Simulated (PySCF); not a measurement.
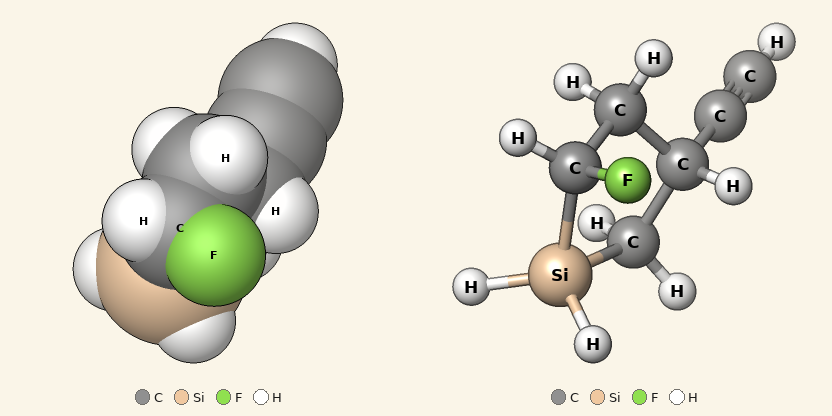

Two views of one molecule.

The computed structure is the end point of a GFN2-xTB optimisation. No frequency run is at hand to confirm it as a minimum.

Identify the structure.

Formula C₆H₉FSi. As SMILES it reads `C#C[C@@H]1C[SiH2][C@@H](F)C1`. Independent rings (smallest set): 1 of 5 members. Among its groups: alkyne, C–F bond, Si–H bond. This geometry has C1 symmetry. Coordination, clear cases only: 2 C linear; 4 C tetrahedral.

The TDDFT B3LYP/def2-SVPD run behind this (17 atoms in its input) needed 2.3 min on one thread of Intel Xeon at 2.5 GHz, with a peak memory of 1 GiB. The host was shared with other jobs.
